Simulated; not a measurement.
**H5NOSi···NH3: density, localisation and related maps**

The calculation's input:

```
crystal:
  periodic: [false, false, false]
  atoms:
    - { symbol: Si, position_ang: [-0.4343, -0.6671, 0.3556] }
    - { symbol: "N", position_ang: [1.3269, 0.5005, 0.1263] }
    - { symbol: H, position_ang: [-1.5712, -1.5386, -0.0222] }
    - { symbol: H, position_ang: [0.3263, -1.443, 1.3288] }
    - { symbol: "N", position_ang: [-1.3237, 0.799, 0.5388] }
    - { symbol: H, position_ang: [1.1876, -0.1509, -1.0346] }
    - { symbol: O, position_ang: [0.3601, -0.9946, -1.5237] }
    - { symbol: H, position_ang: [1.3044, 1.5003, -0.0046] }
    - { symbol: H, position_ang: [2.1722, 0.2346, 0.6068] }
    - { symbol: H, position_ang: [-0.8767, 1.6183, 0.9167] }
    - { symbol: H, position_ang: [-2.2654, 0.7196, 0.8823] }
    - { symbol: H, position_ang: [-0.2062, -0.578, -2.1701] }
basis:
  gaussian: { orbitals: cc-pVDZ }
hamiltonian:
  xc: pbe0
  dispersion: d4
relax:
  f_tol: 0.15
  max_steps: 25
  restrain:
    - { distance: [0, 6], at: 1.77, k: 30.0 }
    - { distance: [5, 1], at: 1.02, k: 30.0 }
    - { distance: [0, 1], at: 3.12, k: 30.0 }
    - { distance: [5, 6], at: 2.27, k: 30.0 }
output:
  orbitals: {}
```

Run with:

```sh
dft run input.yaml --threads 2 --pin off --max-ram 3072MiB --backend cpu --events-out ev --progress --plain --runs-dir out
```

The fields are those of the run's last geometry, not of the input's.

Not at a stationary point (largest force 1.1 eV/Å).

Theory: RKS PBE0-D4/cc-pVDZ.

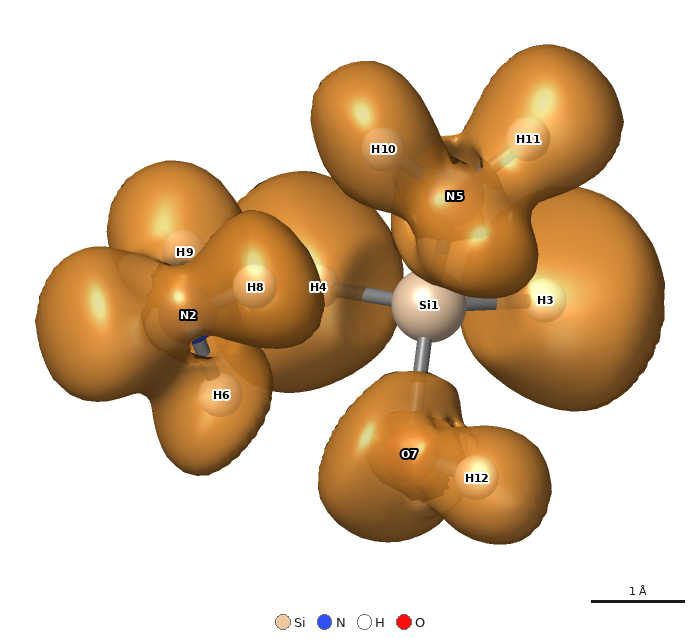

Figure 1. Isosurface of the ELF at 0.75 (orange), seen at a tilt. Core shells and regions of very low density are left out.

Q: Identify the bonds, lone pairs and shells in this picture.

A: The ELF exceeds this value in two regions around hydrogen nuclei, two joined regions spread over several atoms (H, N), in which their bonds and any lone pairs are merged and one joined region spread over several atoms (H, O), in which their bonds and any lone pairs are merged. Along the contacts the grid gives the following. Si1···N2 (3.13 Å): the ELF dips to about 0.05 between them. Si–O (1.74 Å): the ELF peaks at about 0.85 between the atoms, as expected for a shared but strongly polarised pair.

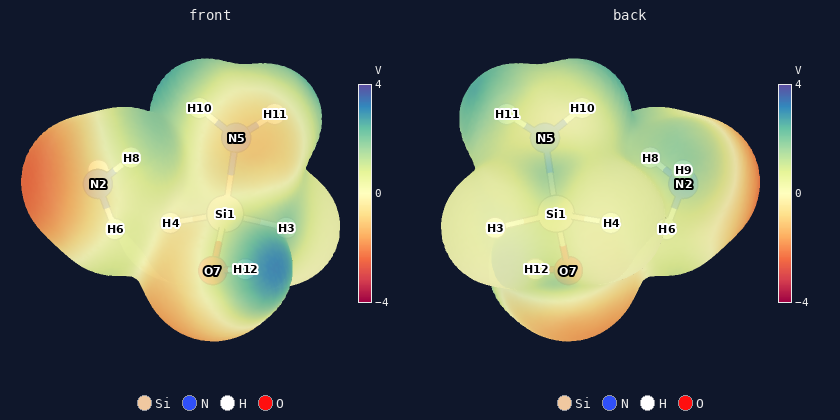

Figure 2. The molecular electrostatic potential painted on the density surface at 0.004 e/bohr³, seen from the front and from behind; the colour scale runs from red (negative) to blue (positive).

Q: Describe the electrostatic potential map.

A: The most negative region (about −2.4 V) lies over N2, the most positive (about +3.1 V) over H12. N2 is a likely acceptor of a hydrogen bond.

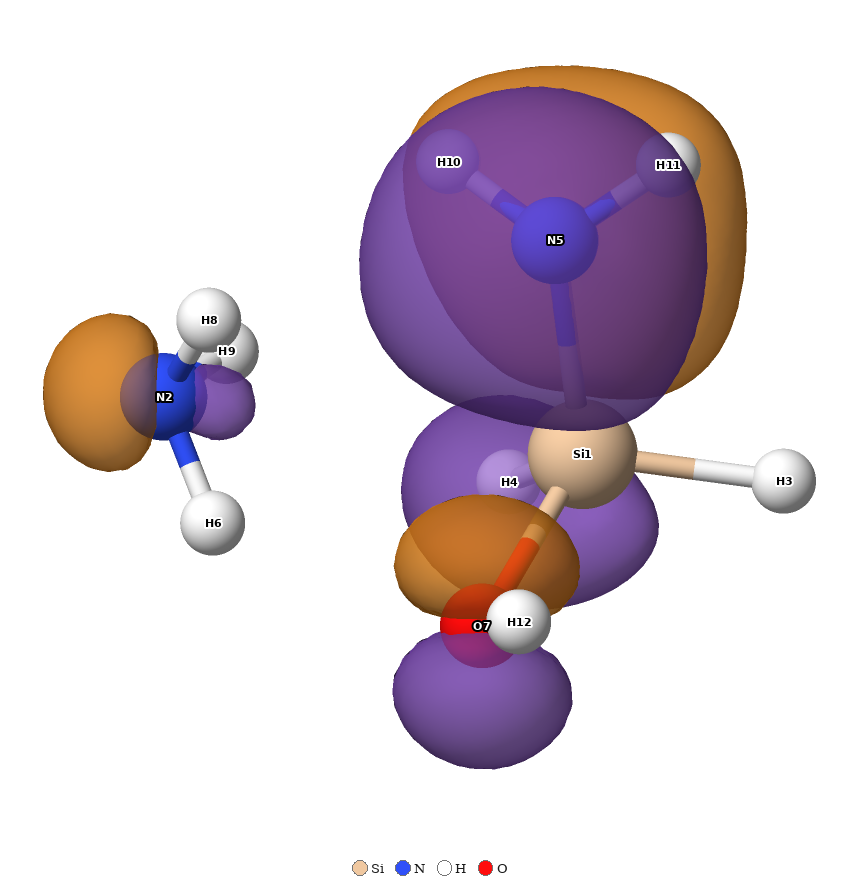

Figure 3. The HOMO−1 at ±0.08 Å⁻³ᐟ² (orange and purple are the two phases), seen across its widest extent.

Q: Where does this orbital lie, and at what energy?

A: By Hirshfeld shares it lies mainly on N5 (about 65 %) and O7 (about 5 %). Its energy is −7.74 eV.

Run time: the PBE0-D4/cc-pVDZ relaxation behind this (12 atoms in its input) took 13 s (wall time) on 2 threads of AMD EPYC 9R45 (Zen 5), with a peak memory of 0.23 GiB. The host was shared, so the time is rough. The program was a development build.
